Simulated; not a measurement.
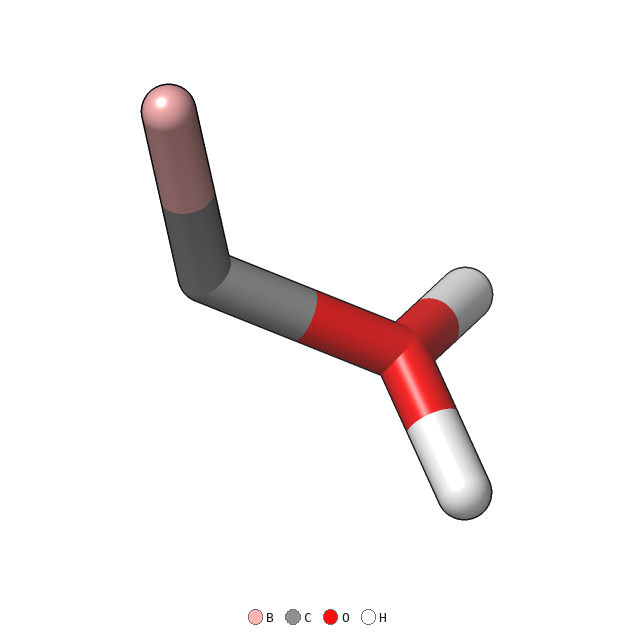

State: charge +1, singlet. The geometry was computed by an optimisation with PBE0-D4/def2-TZVP. No frequency run is at hand to confirm it as a minimum. Level of theory: RKS PBE0-D4/def2-TZVPP.

Computed properties:

The species is CH₂BO⁺.
- HOMO energy (Kohn–Sham orbital): −13.41 eV
- LUMO energy (Kohn–Sham orbital): −10.58 eV
- HOMO–LUMO gap: 2.84 eV

Timing: the PBE0-D4/def2-TZVPP run behind this (5 atoms in its input) took 0.95 s on 2 threads of Arm Neoverse V1. The host was shared, so the time is rough. The program was a development build.
